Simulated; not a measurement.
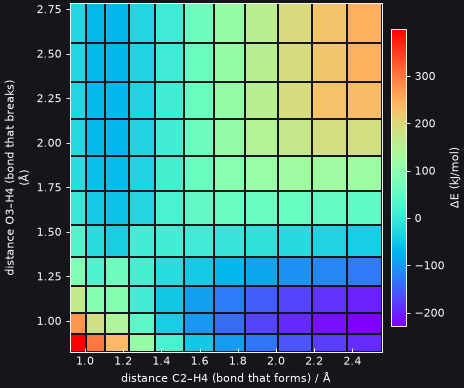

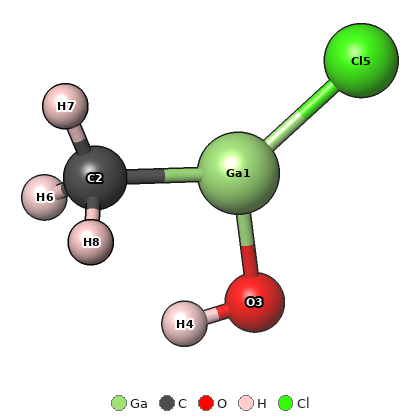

Energy landscape of the reacting system CH₄ClGaO (fragments CH₄ClGaO where the first distance is long, ClGaO + CH₄ where the second is long). The first coordinate is: distance C2–H4 (bond that forms); the second: distance O3–H4 (bond that breaks). Relaxed at each point: all other coordinates. The grid has 11 × 11 points. Points are written as (first, second). All energies are given in kJ/mol relative to a guessed transition structure relaxed with its forming and breaking bonds held. Energies and slopes of some neighbouring points disagree (a jump in structure or state, or too coarse a mesh). The reference is spin-restricted, so regions where a bond is pulled apart into radicals lie too high. Theory: RKS PBE-D4/def2-SVP.

The picture shows one coloured cell a grid point. The second picture is the structure at the lowest point.

Describe this landscape.

The lowest grid point is at (2.463 Å, 0.974 Å), −229 kJ/mol from a guessed transition structure relaxed with its forming and breaking bonds held. It lies at the edge of the scanned range, so the true minimum may lie outside. Some other grid points that lie below all their computed neighbours, which need not make them true minima: (1.164 Å, 2.235 Å) (160 kJ/mol higher). The highest grid point, (0.963 Å, 0.873 Å), lies 627 kJ/mol above the lowest.

The input of one point:

```yaml
crystal:
  periodic: [false, false, false]
  atoms:
    - { symbol: Ga, position_ang: [-0.346946, 0.510673, -0.801624] }
    - { symbol: C, position_ang: [0.697966, 0.065256, 0.797894] }
    - { symbol: O, position_ang: [-1.369218, -0.976527, -0.932907] }
    - { symbol: H, position_ang: [-1.00902, -1.434559, -0.152433] }
    - { symbol: Cl, position_ang: [-0.526712, 2.111795, -2.214684] }
    - { symbol: H, position_ang: [-0.065848, -0.150947, 1.573036] }
    - { symbol: H, position_ang: [1.449733, 0.783224, 1.175994] }
    - { symbol: H, position_ang: [1.170046, -0.908913, 0.554721] }
basis:
  gaussian: { orbitals: def2-SVP }
hamiltonian:
  xc: pbe
  dispersion: d4
output:
  forces: true
relax:
  f_tol: 0.02
  max_steps: 50
  escape_saddle: false
  constraints: [{ distance: [1, 3] }, { distance: [2, 3] }]
scf:
  lower_state_search: "off"
```

Each point was launched as `dft run input.yaml --threads 1 --pin off --max-ram 2560MiB --backend cpu --events-out ev --progress --plain --runs-dir out`. Time for the 121 points that were run: 30 min on 1 thread of Arm Neoverse V1, on a shared host.
